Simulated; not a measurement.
**TiSi$_{16}$: molecular dynamics (part 1 of 5)**

- system: TiSi$_{16}$ (defect cell, 17 atoms in the cell)
- method: DFT PBEsol, scalar-relativistic, plane waves, PAW, PAW set soft_1, no spin polarisation

It belongs to a series of runs on one base structure; here: dynamics from the start. Figures and captions count atoms from 1; the log counts them from 0 in places.

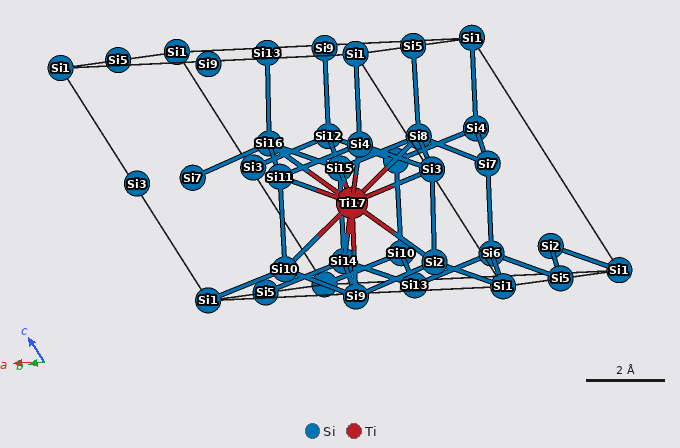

Figure 1. The starting structure (ball-and-stick view of the cell of the calculation, seen at an oblique angle; bonded neighbours outside the cell are drawn too; atoms are numbered from 1 in the order of the input). An atom can appear more than once, as a periodic image.

**The input**
```yaml
crystal:
  lattice:
    - [0.0, 5.43, 5.43]
    - [5.43, 0.0, 5.43]
    - [5.43, 5.43, 0.0]
  atoms:
    - { symbol: Si, position: [0.00212638, -0.00556583, 0.00102958] }
    - { symbol: Si, position: [0.1218637, 0.12751652, 0.12152782] }
    - { symbol: Si, position: [-0.01145708, 0.00344783, 0.50348467] }
    - { symbol: Si, position: [0.12210835, 0.127621, 0.62768975] }
    - { symbol: Si, position: [0.0016433, 0.50091383, 0.00096752] }
    - { symbol: Si, position: [0.12575881, 0.62401132, 0.12410887] }
    - { symbol: Si, position: [0.00211572, 0.50096199, 0.49452828] }
    - { symbol: Si, position: [0.12184252, 0.62150879, 0.62757228] }
    - { symbol: Si, position: [0.50393724, 0.00379928, -0.01184804] }
    - { symbol: Si, position: [0.62882739, 0.12755261, 0.12139381] }
    - { symbol: Si, position: [0.50418699, 0.00324107, 0.50328706] }
    - { symbol: Si, position: [0.62494281, 0.12464981, 0.62461289] }
    - { symbol: Si, position: [0.49612301, 0.50093051, 0.00098858] }
    - { symbol: Si, position: [0.62826796, 0.62157606, 0.12157442] }
    - { symbol: Si, position: [0.50392026, 0.48817365, 0.50381961] }
    - { symbol: Si, position: [0.62881713, 0.62136973, 0.62761251] }
    - { symbol: Ti, position: [0.37512552, 0.87458683, 0.37459319] }
basis:
  ecutwfc: 420.0
kpoints:
  mp_grid: { grid: [2, 2, 2] }
hamiltonian:
  xc: pbesol
  pseudopotentials: { kind: paw, paw: { folder: soft_1 } }
scf:
  occupations: { method: fermi_dirac, width: 0.02 }
  lower_state_search: "off"
md:
  timestep: 2
  n_steps: 190
  ensemble: nvt_langevin
  temperature: 1200.0
  initial_velocities: maxwell_boltzmann
  seed: 654759
  friction: 0.01
```

Hardware: 1 thread of Arm Neoverse V1, 24 GiB of memory available, shared host.

Command:
```bash
dft run input.yaml --threads 1 --pin off --max-ram 3072MiB --backend cpu --events-out ev --progress --plain --runs-dir out
```

**The program's output**
```
Warning: md: disabling space-group detection — thermal motion breaks the input geometry's symmetry, so no spatial operation reduces the k-mesh or symmetrises the density; time reversal is kept, so that k and −k are solved as one point where they differ and the mesh holds both, and exact exchange and, on two spinor components, a DFT+U term hold to it where the run has them: on two components no moment then forms, and a state that bears one, which a typed moment (crystal.atoms[].spin; refused beside efield: under a hybrid functional) reaches, can lie lower, under hf by electronvolts; crystal.symmetry.detect: false (a key that needs symmetry detection or time reversal refuses this as the deck is read) with time_reversal: false beside it drops time reversal too
Warning: [file] the record states the generating functional pbe (its physics header spells it `PBE`), which answers neither for hamiltonian.xc's functional nor for the pbesol family's — results may be inconsistent (PPs are generated against a specific XC)
Warning: [file] the record states the generating functional pbe (its physics header spells it `PBE`), which answers neither for hamiltonian.xc's functional nor for the pbesol family's — results may be inconsistent (PPs are generated against a specific XC)
Engine: dft, aarch64-unknown-linux-gnu
Pseudopotentials: kind: paw
Pseudopotential: Si, paw, valence charge 4, recommended cutoff 420 eV (normal), [file]
Pseudopotential: Ti, paw, valence charge 12, recommended cutoff 420 eV (normal), [file]
Functional definition: PBEsol
  exchange = pbesol_x
  correlation = pbesol_c
Crystal: 17 atoms, lattice volume = 320.206 Å³
Basis set: ecut = 420 eV, 6231 PW (Γ), exchange–correlation on 108×108×108 points (8 copies of the dense FFT grid, shifted against one another)
Bands: 55, of which v1, the nominal top of the filled ones, is band 38 counted from 1 (37 counted from 0)
Symmetry: 1 space group operations
k-points: 8
Non-local potential: Si, projectors of the file, l = 0: 2, l = 1: 2, l = 2: 1
Non-local potential: Ti, projectors of the file, l = 0: 3, l = 1: 2, l = 2: 3, l = 3: 1
PAW form: soft (Blöchl's): semilocal exchange-correlation on the pseudo side does not see the compensation charge
PAW frozen core: Si, regenerated for the run's functional, and the local potential with it (the file was generated under x = pbe(κ = 0.804, μ = 0.2195149727645171), c = pbe(β = 0.06672455060314922))
PAW frozen core: Ti, regenerated for the run's functional, and the local potential with it (the file was generated under x = pbe(κ = 0.804, μ = 0.2195149727645171), c = pbe(β = 0.06672455060314922))
PAW one-centre angular grid: Si, 110 points (default); XC on 64 Gauss nodes
PAW one-centre angular grid: Ti, 590 points (default); XC on 64 Gauss nodes
Initial density: superposition of atomic densities (chi_scale 0.1, normalization cell, long waves kept (reshape's long-wave potential 0.02 eV rms))
Initial wavefunctions: pseudopotential atomic-orbital guess
Functional: x = pbesol(κ = 0.804, μ = 0.12345679012345678), c = pbesol(β = 0.046)
SCF iter   1: F=—  HF=-12422.369451 eV  |F-HF|=—  |Δ(HF+E_count)|=         —  Δρ=9.11e-2  dr2=7.17e1  ethr=3.10e-3  ⟨swp⟩=7.1  Hψ=2209  notcnv=0  defer=39
preconditioner: auto → Kerker (q_TF=auto, 2.147 Å⁻¹)  [metal: Δε(μ)=0.017 eV  Ē_g=7.554 eV  σ=0.020 eV  W_gap=0.20  n_scr=58 (ndim 8)  ℏωp=17.1 eV  f_vac=0.000  D(μ)=40.25/eV (n_scr^D=560)]
SCF iter   2: F=—  HF=-12418.017565 eV  |F-HF|=—  |Δ(HF+E_count)|=    4.35e0  Δρ=4.51e-2  dr2=1.95e1  ethr=3.10e-3  ⟨swp⟩=4.0  Hψ=880  notcnv=0  defer=63
SCF iter   3: F=—  HF=-12415.867313 eV  |F-HF|=—  |Δ(HF+E_count)|=    2.15e0  Δρ=5.91e-3  dr2=2.55e-1  ethr=3.10e-3  ⟨swp⟩=3.5  Hψ=755  notcnv=0  defer=63
SCF iter   4: F=—  HF=-12415.842913 eV  |F-HF|=—  |Δ(HF+E_count)|=   2.44e-2  Δρ=2.04e-3  dr2=2.77e-2  ethr=3.35e-4  ⟨swp⟩=3.1  Hψ=631  notcnv=0  defer=58
SCF iter   5: F=—  HF=-12415.844364 eV  |F-HF|=—  |Δ(HF+E_count)|=   1.45e-3  Δρ=5.54e-4  dr2=1.81e-3  ethr=3.64e-5  ⟨swp⟩=3.6  Hψ=674  notcnv=0  defer=58
SCF iter   6: F=—  HF=-12415.844496 eV  |F-HF|=—  |Δ(HF+E_count)|=   1.32e-4  Δρ=1.82e-4  dr2=1.80e-4  ethr=2.38e-6  ⟨swp⟩=2.0  Hψ=565  notcnv=0  defer=58
SCF iter   7: F=—  HF=-12415.844486 eV  |F-HF|=—  |Δ(HF+E_count)|=   1.02e-5  Δρ=6.54e-5  dr2=1.78e-5  ethr=2.37e-7  ⟨swp⟩=2.5  Hψ=669  notcnv=0  defer=58
SCF iter   8: F=—  HF=-12415.844489 eV  |F-HF|=—  |Δ(HF+E_count)|=   2.50e-6  Δρ=2.15e-5  dr2=2.07e-6  ethr=2.35e-8  ⟨swp⟩=2.0  Hψ=689  notcnv=0  defer=58
SCF iter   9: F=—  HF=-12415.844453 eV  |F-HF|=—  |Δ(HF+E_count)|=   3.62e-5  Δρ=3.50e-6  dr2=7.44e-8  ethr=2.72e-9  ⟨swp⟩=2.0  Hψ=697  notcnv=0  defer=58
SCF iter  10: F=-12415.844453 eV  HF=-12415.844453 eV  |F-HF|=1.79e-9  |Δ(HF+E_count)|=   7.27e-9  Δρ=1.01e-6  dr2=6.18e-9  ethr=2.24e-11  ⟨swp⟩=4.9  Hψ=1382  notcnv=0
SCF 1 converged in 10 iterations: F = -12415.844453 eV  dr2 = 6.18e-9
  greatest PAW one-centre occupation: 0.998 electrons in one spin orbital (limit 2), on the Ti atom at site 16 (counted from 0), in its partial waves of l = 0
md step     0: t =     0.00 fs  T =  1129.4 K  F+E_penalty+E_count = -12415.84445256 eV  E_kin = 2.481792 eV  (10 SCF iters)
Initial density: handed on by an earlier stage of this run
Initial wavefunctions: those handed on with the density
iter 1 solved again at ethr=2.37e-5 eV; its pass at ethr=3.10e-3 eV (dr2=1.80e-2 eV) is discarded
SCF iter   1: F=—  HF=-12415.810704 eV  |F-HF|=—  |Δ(HF+E_count)|=         —  Δρ=1.96e-3  dr2=2.06e-2  ethr=2.37e-5  ⟨swp⟩=6.2  Hψ=2431  notcnv=0  defer=8
preconditioner: auto → Resta (q_TF=auto, 2.147 Å⁻¹)  ε∞=6.2  [insulator: Δε(μ)=0.045 eV  Ē_g=7.528 eV  σ=0.020 eV  W_gap=0.50  n_scr=58 (ndim 8)  ℏωp=17.1 eV  f_vac=0.000  D(μ)=18.98/eV (n_scr^D=180)  ε∞_Penn≈6.2]
SCF iter   2: F=—  HF=-12415.806515 eV  |F-HF|=—  |Δ(HF+E_count)|=   4.19e-3  Δρ=9.94e-4  dr2=4.64e-3  ethr=2.37e-5  ⟨swp⟩=1.9  Hψ=470  notcnv=0  defer=3
SCF iter   3: F=—  HF=-12415.805451 eV  |F-HF|=—  |Δ(HF+E_count)|=   1.06e-3  Δρ=1.19e-4  dr2=6.03e-5  ethr=6.10e-6  ⟨swp⟩=3.5  Hψ=802  notcnv=0  defer=2
SCF iter   4: F=—  HF=-12415.805437 eV  |F-HF|=—  |Δ(HF+E_count)|=   1.36e-5  Δρ=3.90e-5  dr2=4.13e-6  ethr=7.94e-8  ⟨swp⟩=2.4  Hψ=801  notcnv=0  defer=2
SCF iter   5: F=—  HF=-12415.805397 eV  |F-HF|=—  |Δ(HF+E_count)|=   4.04e-5  Δρ=8.18e-6  dr2=2.86e-7  ethr=5.43e-9  ⟨swp⟩=2.8  Hψ=751  notcnv=0
SCF iter   6: F=-12415.805397 eV  HF=-12415.805397 eV  |F-HF|=4.39e-9  |Δ(HF+E_count)|=   7.61e-9  Δρ=2.08e-6  dr2=1.62e-8  ethr=2.24e-11  ⟨swp⟩=3.8  Hψ=1830  notcnv=0
SCF 2 converged in 6 iterations: F = -12415.805397 eV  dr2 = 1.62e-8
md step     1: t =     2.00 fs  T =  1029.9 K  F+E_penalty+E_count = -12415.80539663 eV  E_kin = 2.263164 eV  (6 SCF iters)
[... from here on the SCF iterations and repeated set-up lines of each step are left out, up to the last step ...]
md step     2: t =     4.00 fs  T =  1001.1 K  F+E_penalty+E_count = -12415.69615860 eV  E_kin = 2.199773 eV  (7 SCF iters)
md step     3: t =     6.00 fs  T =   951.0 K  F+E_penalty+E_count = -12415.53069262 eV  E_kin = 2.089776 eV  (7 SCF iters)
md step     4: t =     8.00 fs  T =   819.3 K  F+E_penalty+E_count = -12415.32924591 eV  E_kin = 1.800343 eV  (7 SCF iters)
md step     5: t =    10.00 fs  T =   698.2 K  F+E_penalty+E_count = -12415.11828387 eV  E_kin = 1.534246 eV  (6 SCF iters)
md step     6: t =    12.00 fs  T =   622.7 K  F+E_penalty+E_count = -12414.91525207 eV  E_kin = 1.368418 eV  (6 SCF iters)
md step     7: t =    14.00 fs  T =   573.6 K  F+E_penalty+E_count = -12414.72746691 eV  E_kin = 1.260429 eV  (6 SCF iters)
md step     8: t =    16.00 fs  T =   425.6 K  F+E_penalty+E_count = -12414.57898459 eV  E_kin = 0.935302 eV  (6 SCF iters)
md step     9: t =    18.00 fs  T =   395.8 K  F+E_penalty+E_count = -12414.48365142 eV  E_kin = 0.869683 eV  (6 SCF iters)
md step    10: t =    20.00 fs  T =   385.6 K  F+E_penalty+E_count = -12414.43982086 eV  E_kin = 0.847358 eV  (7 SCF iters)
md step    11: t =    22.00 fs  T =   417.6 K  F+E_penalty+E_count = -12414.44861644 eV  E_kin = 0.917706 eV  (5 SCF iters)
md step    12: t =    24.00 fs  T =   511.5 K  F+E_penalty+E_count = -12414.48577504 eV  E_kin = 1.124001 eV  (5 SCF iters)
md step    13: t =    26.00 fs  T =   463.0 K  F+E_penalty+E_count = -12414.53913307 eV  E_kin = 1.017436 eV  (5 SCF iters)
md step    14: t =    28.00 fs  T =   503.1 K  F+E_penalty+E_count = -12414.60122288 eV  E_kin = 1.105622 eV  (5 SCF iters)
md step    15: t =    30.00 fs  T =   564.1 K  F+E_penalty+E_count = -12414.65890172 eV  E_kin = 1.239649 eV  (6 SCF iters)
md step    16: t =    32.00 fs  T =   579.9 K  F+E_penalty+E_count = -12414.70401373 eV  E_kin = 1.274308 eV  (5 SCF iters)
md step    17: t =    34.00 fs  T =   642.4 K  F+E_penalty+E_count = -12414.72514344 eV  E_kin = 1.411568 eV  (5 SCF iters)
md step    18: t =    36.00 fs  T =   647.2 K  F+E_penalty+E_count = -12414.72951950 eV  E_kin = 1.422108 eV  (6 SCF iters)
md step    19: t =    38.00 fs  T =   652.3 K  F+E_penalty+E_count = -12414.72595796 eV  E_kin = 1.433274 eV  (5 SCF iters)
md step    20: t =    40.00 fs  T =   600.9 K  F+E_penalty+E_count = -12414.70541509 eV  E_kin = 1.320533 eV  (7 SCF iters)
md step    21: t =    42.00 fs  T =   630.0 K  F+E_penalty+E_count = -12414.67401997 eV  E_kin = 1.384417 eV  (6 SCF iters)
md step    22: t =    44.00 fs  T =   657.1 K  F+E_penalty+E_count = -12414.64281294 eV  E_kin = 1.443818 eV  (6 SCF iters)
md step    23: t =    46.00 fs  T =   691.5 K  F+E_penalty+E_count = -12414.60697969 eV  E_kin = 1.519501 eV  (5 SCF iters)
md step    24: t =    48.00 fs  T =   683.4 K  F+E_penalty+E_count = -12414.56917837 eV  E_kin = 1.501747 eV  (5 SCF iters)
md step    25: t =    50.00 fs  T =   624.3 K  F+E_penalty+E_count = -12414.55086887 eV  E_kin = 1.371914 eV  (5 SCF iters)
md step    26: t =    52.00 fs  T =   603.4 K  F+E_penalty+E_count = -12414.54856664 eV  E_kin = 1.325955 eV  (5 SCF iters)
md step    27: t =    54.00 fs  T =   606.6 K  F+E_penalty+E_count = -12414.54921694 eV  E_kin = 1.332915 eV  (5 SCF iters)
md step    28: t =    56.00 fs  T =   666.3 K  F+E_penalty+E_count = -12414.56025815 eV  E_kin = 1.464128 eV  (5 SCF iters)
md step    29: t =    58.00 fs  T =   741.3 K  F+E_penalty+E_count = -12414.57378914 eV  E_kin = 1.628984 eV  (5 SCF iters)
md step    30: t =    60.00 fs  T =   787.6 K  F+E_penalty+E_count = -12414.57105298 eV  E_kin = 1.730759 eV  (7 SCF iters)
md step    31: t =    62.00 fs  T =   707.9 K  F+E_penalty+E_count = -12414.54451923 eV  E_kin = 1.555606 eV  (6 SCF iters)
md step    32: t =    64.00 fs  T =   653.7 K  F+E_penalty+E_count = -12414.49975320 eV  E_kin = 1.436360 eV  (6 SCF iters)
md step    33: t =    66.00 fs  T =   659.2 K  F+E_penalty+E_count = -12414.44799615 eV  E_kin = 1.448472 eV  (5 SCF iters)
md step    34: t =    68.00 fs  T =   652.0 K  F+E_penalty+E_count = -12414.39775857 eV  E_kin = 1.432745 eV  (5 SCF iters)
md step    35: t =    70.00 fs  T =   630.5 K  F+E_penalty+E_count = -12414.35588464 eV  E_kin = 1.385523 eV  (6 SCF iters)
md step    36: t =    72.00 fs  T =   644.3 K  F+E_penalty+E_count = -12414.31537097 eV  E_kin = 1.415788 eV  (5 SCF iters)
md step    37: t =    74.00 fs  T =   732.1 K  F+E_penalty+E_count = -12414.25952571 eV  E_kin = 1.608820 eV  (6 SCF iters)
md step    38: t =    76.00 fs  T =   675.3 K  F+E_penalty+E_count = -12414.19003236 eV  E_kin = 1.483948 eV  (6 SCF iters)
md step    39: t =    78.00 fs  T =   646.2 K  F+E_penalty+E_count = -12414.11831726 eV  E_kin = 1.419983 eV  (6 SCF iters)
md step    40: t =    80.00 fs  T =   716.7 K  F+E_penalty+E_count = -12414.04933709 eV  E_kin = 1.574866 eV  (7 SCF iters)
md step    41: t =    82.00 fs  T =   668.2 K  F+E_penalty+E_count = -12413.97549861 eV  E_kin = 1.468333 eV  (5 SCF iters)
md step    42: t =    84.00 fs  T =   636.4 K  F+E_penalty+E_count = -12413.89735934 eV  E_kin = 1.398386 eV  (6 SCF iters)
md step    43: t =    86.00 fs  T =   627.8 K  F+E_penalty+E_count = -12413.83451687 eV  E_kin = 1.379489 eV  (5 SCF iters)
md step    44: t =    88.00 fs  T =   582.4 K  F+E_penalty+E_count = -12413.80065497 eV  E_kin = 1.279885 eV  (6 SCF iters)
md step    45: t =    90.00 fs  T =   586.3 K  F+E_penalty+E_count = -12413.79365439 eV  E_kin = 1.288269 eV  (6 SCF iters)
md step    46: t =    92.00 fs  T =   550.8 K  F+E_penalty+E_count = -12413.81014287 eV  E_kin = 1.210426 eV  (5 SCF iters)
md step    47: t =    94.00 fs  T =   560.4 K  F+E_penalty+E_count = -12413.85266239 eV  E_kin = 1.231362 eV  (6 SCF iters)
md step    48: t =    96.00 fs  T =   720.7 K  F+E_penalty+E_count = -12413.90696024 eV  E_kin = 1.583718 eV  (5 SCF iters)
md step    49: t =    98.00 fs  T =   719.3 K  F+E_penalty+E_count = -12413.94703062 eV  E_kin = 1.580629 eV  (5 SCF iters)
md step    50: t =   100.00 fs  T =   696.2 K  F+E_penalty+E_count = -12413.97552623 eV  E_kin = 1.529806 eV  (7 SCF iters)
md step    51: t =   102.00 fs  T =   850.1 K  F+E_penalty+E_count = -12414.00559979 eV  E_kin = 1.868099 eV  (5 SCF iters)
md step    52: t =   104.00 fs  T =   953.5 K  F+E_penalty+E_count = -12414.02984130 eV  E_kin = 2.095219 eV  (6 SCF iters)
md step    53: t =   106.00 fs  T =   967.5 K  F+E_penalty+E_count = -12414.03555542 eV  E_kin = 2.126057 eV  (5 SCF iters)
md step    54: t =   108.00 fs  T =  1005.9 K  F+E_penalty+E_count = -12414.01396483 eV  E_kin = 2.210414 eV  (6 SCF iters)
md step    55: t =   110.00 fs  T =   966.5 K  F+E_penalty+E_count = -12413.96586096 eV  E_kin = 2.123734 eV  (6 SCF iters)
md step    56: t =   112.00 fs  T =  1043.5 K  F+E_penalty+E_count = -12413.90390154 eV  E_kin = 2.292947 eV  (6 SCF iters)
md step    57: t =   114.00 fs  T =  1145.9 K  F+E_penalty+E_count = -12413.85181496 eV  E_kin = 2.517914 eV  (6 SCF iters)
md step    58: t =   116.00 fs  T =  1031.2 K  F+E_penalty+E_count = -12413.81404911 eV  E_kin = 2.265967 eV  (6 SCF iters)
md step    59: t =   118.00 fs  T =  1145.4 K  F+E_penalty+E_count = -12413.77083830 eV  E_kin = 2.517029 eV  (6 SCF iters)
md step    60: t =   120.00 fs  T =  1155.3 K  F+E_penalty+E_count = -12413.72129847 eV  E_kin = 2.538607 eV  (7 SCF iters)
md step    61: t =   122.00 fs  T =  1216.8 K  F+E_penalty+E_count = -12413.66652300 eV  E_kin = 2.673817 eV  (6 SCF iters)
md step    62: t =   124.00 fs  T =  1298.5 K  F+E_penalty+E_count = -12413.59360002 eV  E_kin = 2.853448 eV  (6 SCF iters)
md step    63: t =   126.00 fs  T =  1196.9 K  F+E_penalty+E_count = -12413.48971680 eV  E_kin = 2.630199 eV  (5 SCF iters)
md step    64: t =   128.00 fs  T =  1137.6 K  F+E_penalty+E_count = -12413.36554435 eV  E_kin = 2.499724 eV  (5 SCF iters)
md step    65: t =   130.00 fs  T =  1075.3 K  F+E_penalty+E_count = -12413.24410636 eV  E_kin = 2.362864 eV  (5 SCF iters)
md step    66: t =   132.00 fs  T =   995.0 K  F+E_penalty+E_count = -12413.13534834 eV  E_kin = 2.186325 eV  (5 SCF iters)
md step    67: t =   134.00 fs  T =   950.7 K  F+E_penalty+E_count = -12413.05152979 eV  E_kin = 2.089135 eV  (5 SCF iters)
md step    68: t =   136.00 fs  T =   877.6 K  F+E_penalty+E_count = -12413.00019447 eV  E_kin = 1.928437 eV  (5 SCF iters)
md step    69: t =   138.00 fs  T =   967.8 K  F+E_penalty+E_count = -12412.97715250 eV  E_kin = 2.126760 eV  (5 SCF iters)
md step    70: t =   140.00 fs  T =  1021.6 K  F+E_penalty+E_count = -12412.96322804 eV  E_kin = 2.244778 eV  (7 SCF iters)
md step    71: t =   142.00 fs  T =  1088.2 K  F+E_penalty+E_count = -12412.97858640 eV  E_kin = 2.391166 eV  (6 SCF iters)
md step    72: t =   144.00 fs  T =  1164.7 K  F+E_penalty+E_count = -12413.03702637 eV  E_kin = 2.559412 eV  (6 SCF iters)
md step    73: t =   146.00 fs  T =  1268.2 K  F+E_penalty+E_count = -12413.10115962 eV  E_kin = 2.786791 eV  (5 SCF iters)
md step    74: t =   148.00 fs  T =  1224.7 K  F+E_penalty+E_count = -12413.17077490 eV  E_kin = 2.691089 eV  (6 SCF iters)
md step    75: t =   150.00 fs  T =  1183.4 K  F+E_penalty+E_count = -12413.25932017 eV  E_kin = 2.600474 eV  (6 SCF iters)
md step    76: t =   152.00 fs  T =  1152.7 K  F+E_penalty+E_count = -12413.35506432 eV  E_kin = 2.532963 eV  (5 SCF iters)
md step    77: t =   154.00 fs  T =  1096.8 K  F+E_penalty+E_count = -12413.44724447 eV  E_kin = 2.410089 eV  (5 SCF iters)
md step    78: t =   156.00 fs  T =  1209.0 K  F+E_penalty+E_count = -12413.51386550 eV  E_kin = 2.656609 eV  (5 SCF iters)
md step    79: t =   158.00 fs  T =  1210.0 K  F+E_penalty+E_count = -12413.54570067 eV  E_kin = 2.658922 eV  (5 SCF iters)
```
